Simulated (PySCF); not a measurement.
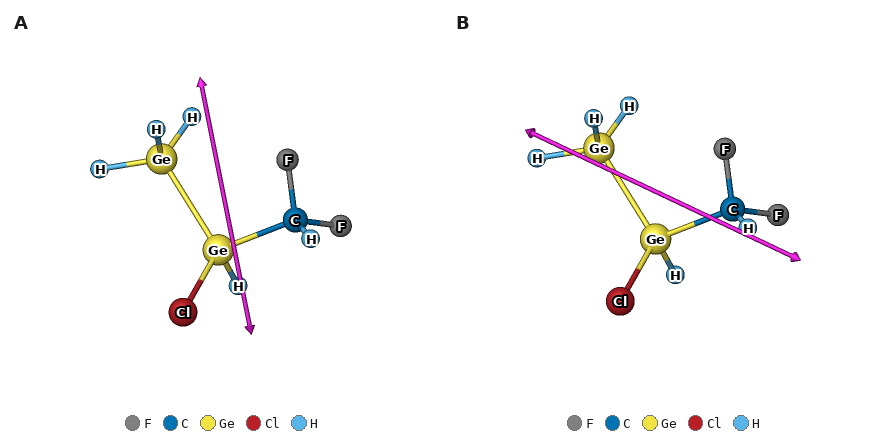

The double arrows show the directions of two transition dipoles from the ground state (lengths mean nothing). The computed structure is the end point of a GFN2-xTB optimisation. No frequency run is at hand to confirm it as a minimum. Method: TDDFT CAM-B3LYP/def2-SVPD, vertical, gas phase, core orbitals frozen in the response (PySCF 2.14.0).

One belongs to singlet state 2 and one to singlet state 4. Which is which?

A: state 2, 6.79 eV (183 nm), oscillator strength 0.021, mainly HOMO−1 → LUMO (weight 0.87).
B: state 4, 7.42 eV (167 nm), oscillator strength 0.12, of mixed character, with the largest part HOMO → LUMO+3 (weight 0.43).

The geometry is semi-empirical. Around Ge such bond lengths and angles can be off by a tenth of an ångström or more and by several degrees, and values that hang on the shape move with them.

Cost: the TDDFT CAM-B3LYP/def2-SVPD run behind this (11 atoms in its input) took 60 s of wall time on one thread of Arm Neoverse V2, with a peak memory of 0.99 GiB. The host was shared, so the time is rough.
